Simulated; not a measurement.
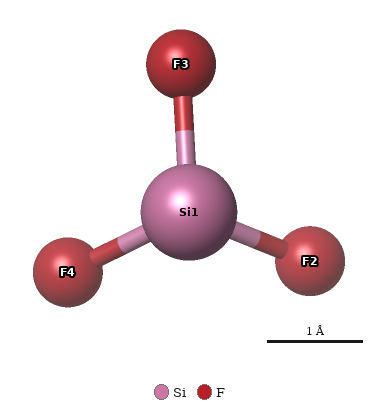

The structure as given in the input (ball-and-stick view, seen at a tilt; atoms are numbered from 1 in the order of the input). Bond lengths as drawn: F–Si 1.58 Å.

# Geometry relaxation, with input and output: SiF3

The run: geometry relaxation of SiF3, multiplicity 2. Method and program: wB97X-V/def2-SVP, UKS.

Figures and captions count atoms from 1; the log counts them from 0 in places.

### The program's output
```
The last accepted step is kept in runs//last_step.txt (removed where the run ends without a failure and the disk answers)
Functional definition: wB97X-V
  name "wB97X-V"
  parameter omega = 0.3/bohr
  parameter cx = 0.167
  parameter cx1 = 0.603
  parameter cx2 = 1.194
  parameter css0 = 0.556
  parameter css1 = -0.257
  parameter cos0 = 1.219
  parameter cos1 = -1.850
  parameter b = 6.0
  parameter c = 0.01
  exchange = spin_sum(e_x_unif_sr(omega)*poly(b97_u_x, 1 - cx, cx1, cx2)) + cx*exact_x_sr(omega) + exact_x_lr(omega)
  correlation = spin_sum(e_c_pw_same_spin*poly(b97_u_same, css0, css1))
      + integral(e_c_pw_opposite_spin*poly(b97_u_opposite, cos0, cos1)) + vv10(b, c)
583 factors; integrals over basis functions are off by at most 4.6e-4 eV
177 factors; integrals over basis functions are off by at most 5.3e-7 eV
mean field evaluation 1: about -16014.6697 eV, gradient 3.2e1 eV
mean field evaluation 2: about -16014.8594 eV, gradient 3.4e1 eV
mean field evaluation 4: about -16018.1122 eV, gradient 4.1e-1 eV
mean field evaluation 8: about -16018.1193 eV, gradient 1.6e-2 eV
mean field -16018.11934472 eV, -588.6550284472 hartree, gradient 3.2e-5 eV, S^2 0.750954; 0 other end points of the search recorded, 0 dependent functions left out
the calculation of the forces begins
reference -16018.11934478 eV, -588.6550284494 hartree; 21, 20 occupied and 39, 40 virtual orbitals, 583 factors
relax step   1: F+E_penalty+E_count = -16018.11934472 eV  Δ(F+E_penalty+E_count) = +0.000e0 eV  max|allowed force component| = 1.397e0 eV/Å  Δτ_max = 0.0000 Å  (25 SCF iters, accepted)
these checks for a lower state are left out or cut short: starts, cluster_reference, orbital_swaps, neighbouring_geometries, increment
583 factors; integrals over basis functions are off by at most 4.7e-4 eV
177 factors; integrals over basis functions are off by at most 5.3e-7 eV
mean field evaluation 16: about -16018.1599 eV, gradient 1.3e0 eV
mean field -16018.16991440 eV, -588.6568868488 hartree, gradient 3.5e-5 eV, S^2 0.751020; 0 other end points of the search recorded, 0 dependent functions left out
the calculation of the forces begins
reference -16018.16991445 eV, -588.6568868504 hartree; 21, 20 occupied and 39, 40 virtual orbitals, 583 factors
relax step   2: F+E_penalty+E_count = -16018.16991440 eV  Δ(F+E_penalty+E_count) = -5.057e-2 eV  max|allowed force component| = 7.404e-1 eV/Å  Δτ_max = 0.0188 Å  (26 SCF iters, accepted)
these checks for a lower state are left out or cut short: starts, cluster_reference, orbital_swaps, neighbouring_geometries, increment
583 factors; integrals over basis functions are off by at most 4.8e-4 eV
177 factors; integrals over basis functions are off by at most 5.4e-7 eV
mean field -16018.19103241 eV, -588.6576629211 hartree, gradient 3.8e-5 eV, S^2 0.751132; 0 other end points of the search recorded, 0 dependent functions left out
the calculation of the forces begins
reference -16018.19103240 eV, -588.6576629209 hartree; 21, 20 occupied and 39, 40 virtual orbitals, 583 factors
relax step   3: F+E_penalty+E_count = -16018.19103241 eV  Δ(F+E_penalty+E_count) = -2.112e-2 eV  max|allowed force component| = 1.077e-1 eV/Å  Δτ_max = 0.0210 Å  (27 SCF iters, accepted)
these checks for a lower state are left out or cut short: starts, cluster_reference, orbital_swaps, neighbouring_geometries, increment
583 factors; integrals over basis functions are off by at most 4.8e-4 eV
177 factors; integrals over basis functions are off by at most 5.4e-7 eV
mean field -16018.19079589 eV, -588.6576542293 hartree, gradient 3.6e-5 eV, S^2 0.751115; 0 other end points of the search recorded, 0 dependent functions left out
the calculation of the forces begins
reference -16018.19079591 eV, -588.6576542300 hartree; 21, 20 occupied and 39, 40 virtual orbitals, 583 factors
relax step   4: F+E_penalty+E_count = -16018.19079589 eV  Δ(F+E_penalty+E_count) = +2.365e-4 eV  max|allowed force component| = 9.333e-2 eV/Å  Δτ_max = 0.0147 Å  (26 SCF iters, rejected (line search))
these checks for a lower state are left out or cut short: starts, cluster_reference, orbital_swaps, neighbouring_geometries, increment
583 factors; integrals over basis functions are off by at most 4.8e-4 eV
177 factors; integrals over basis functions are off by at most 5.4e-7 eV
mean field evaluation 32: about -16018.1874 eV, gradient 8.7e-4 eV
mean field -16018.19166976 eV, -588.6576863434 hartree, gradient 3.6e-5 eV, S^2 0.751121; 0 other end points of the search recorded, 0 dependent functions left out
the calculation of the forces begins
reference -16018.19166977 eV, -588.6576863437 hartree; 21, 20 occupied and 39, 40 virtual orbitals, 583 factors
relax step   5: F+E_penalty+E_count = -16018.19166976 eV  Δ(F+E_penalty+E_count) = -6.374e-4 eV  max|allowed force component| = 4.494e-3 eV/Å  Δτ_max = 0.0066 Å  (27 SCF iters, accepted)
```

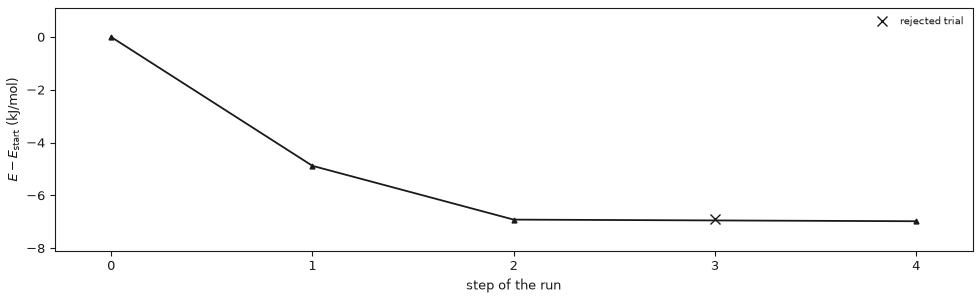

Progress of the relaxation, step by step (the first geometry is step 0 here and step 1 in the log).

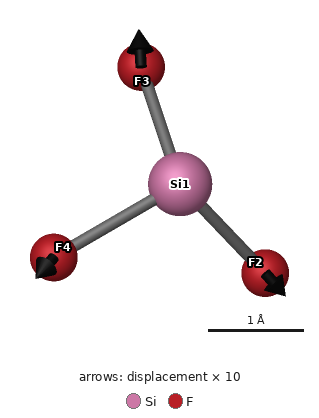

The starting structure with the displacements as black arrows, magnified 10 times (ball-and-stick view, seen at a tilt). The two geometries are laid on each other by the best rigid fit. Over 4 geometry steps the energy falls by 6.98 kJ/mol. Largest force component: 1.4 eV/Å at the start, 0.0045 eV/Å at the end. The line search rejected the trial step at point 3 (counted from 0) and went back. F3 moves most after the best rigid fit: 0.042 Å. By element the largest moves are F 0.042 Å, Si 0.007 Å. Distances before and after: Si1–F2 1.577 → 1.611 Å. (Atoms are counted from 1 in the order of the input.)

```
583 factors; integrals over basis functions are off by at most 4.8e-4 eV
177 factors; integrals over basis functions are off by at most 5.4e-7 eV
mean field -16018.19166976 eV, -588.6576863434 hartree, gradient 3.6e-5 eV, S^2 0.751121; 1 other end points of the search recorded, 0 dependent functions left out
the calculation of the forces begins
reference -16018.19166977 eV, -588.6576863437 hartree; 21, 20 occupied and 39, 40 virtual orbitals, 583 factors
Total energy: -16018.19166977 eV, -588.6576863437 hartree
Atom 0 at     0.440738    -0.266454    -0.480146 Å, force     0.002718    -0.004494    -0.002555 eV/Å
Atom 1 at    -0.002029     0.199583    -1.957396 Å, force     0.001337     0.000948     0.002548 eV/Å
Atom 2 at     0.485099    -1.876887    -0.469245 Å, force    -0.001261     0.002561     0.001082 eV/Å
Atom 3 at     1.940792     0.264659    -0.228613 Å, force    -0.002794     0.000984    -0.001074 eV/Å
Dipole moment:    -0.186222     0.103870     0.205312 e Å
```

### Trajectory as extended XYZ (Å, eV, eV/Å), 5 frames, from step=1 to step=5
```
4
Properties=species:S:1:pos:R:3:forces:R:3 step=1 energy=-16018.11934
Si    0.4429   -0.2609   -0.4835   -0.8390   0.3639   0.9393
F     0.0094    0.1785   -1.9342   -0.4209   0.4855  -1.2785
F     0.4954   -1.8380   -0.4811   -0.0365  -1.3972   0.0871
F     1.9169    0.2413   -0.2366    1.2963   0.5478   0.2522
4
Properties=species:S:1:pos:R:3:forces:R:3 step=2 energy=-16018.16991
Si    0.4441   -0.2632   -0.4846   -0.4811   0.1857   0.5421
F     0.0013    0.1878   -1.9454   -0.2021   0.2605  -0.6900
F     0.4905   -1.8552   -0.4752   -0.0126  -0.7404   0.0369
F     1.9287    0.2515   -0.2302    0.6958   0.2942   0.1111
4
Properties=species:S:1:pos:R:3:forces:R:3 step=3 energy=-16018.19103
Si    0.4366   -0.2641   -0.4756    0.0981  -0.0573  -0.1077
F     0.0004    0.1978   -1.9574   -0.0198   0.0109   0.0511
F     0.4870   -1.8755   -0.4714   -0.0294   0.0363   0.0313
F     1.9406    0.2627   -0.2310   -0.0489   0.0102   0.0253
4
Properties=species:S:1:pos:R:3:forces:R:3 step=4 energy=-16018.19080 accepted=F
Si    0.4458   -0.2694   -0.4857   -0.0844   0.0456   0.0933
F    -0.0057    0.2025   -1.9583    0.0432  -0.0277  -0.0114
F     0.4824   -1.8799   -0.4662    0.0339   0.0110  -0.0386
F     1.9421    0.2678   -0.2252    0.0073  -0.0289  -0.0433
4
Properties=species:S:1:pos:R:3:forces:R:3 step=5 energy=-16018.19167
Si    0.4407   -0.2665   -0.4801    0.0027  -0.0045  -0.0026
F    -0.0020    0.1996   -1.9574    0.0013   0.0009   0.0025
F     0.4851   -1.8769   -0.4692   -0.0013   0.0026   0.0011
F     1.9408    0.2647   -0.2286   -0.0028   0.0010  -0.0011
```

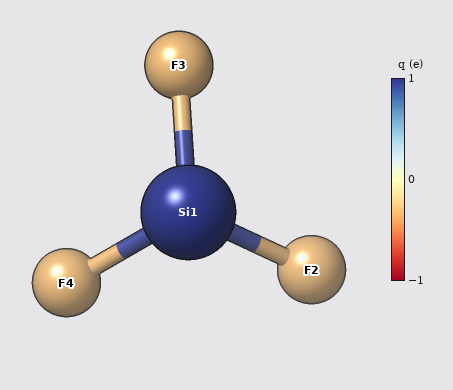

Mulliken charges, as the colour of each atom (ball-and-stick view, seen on its broad side; atoms are numbered from 1 in the order of the input). By element: Si +0.96 and F −0.32 e.

The run was set up as follows.

### Input file
```yaml
crystal:
  periodic: [false, false, false]
  atoms:
    - symbol: Si
      position_ang: [0.442900, -0.260900, -0.483500]
    - symbol: F
      position_ang: [0.009400, 0.178500, -1.934200]
    - symbol: F
      position_ang: [0.495400, -1.838000, -0.481100]
    - symbol: F
      position_ang: [1.916900, 0.241300, -0.236600]
basis:
  gaussian:
    orbitals: def2-SVP
hamiltonian:
  xc: {name: wB97X-V}
total_charge: 0
magnetization:
  spin_polarized: true
  initial_magnetization: 1
relax: {}
```

Run as:
```bash
dft run input.yaml --threads 1 --pin off --max-ram 3480MiB --events-out events.jsonl --progress --plain --runs-dir runs
```

### Summary

| quantity | value |
| --- | --- |
| outcome | converged |
| total energy | −588.657686 hartree |
| basis functions | 60 |
| largest force | 0.006 eV/Å |
| ⟨S²⟩ | 0.751 |
| SCF solution under orbital rotations | stable |
| dipole moment | 1.42 D |
| hardware | 1 thread of Arm Neoverse V2, 128 GiB of memory available, shared host |
| wall time | 40 s |
| peak memory | 0.22 GiB |
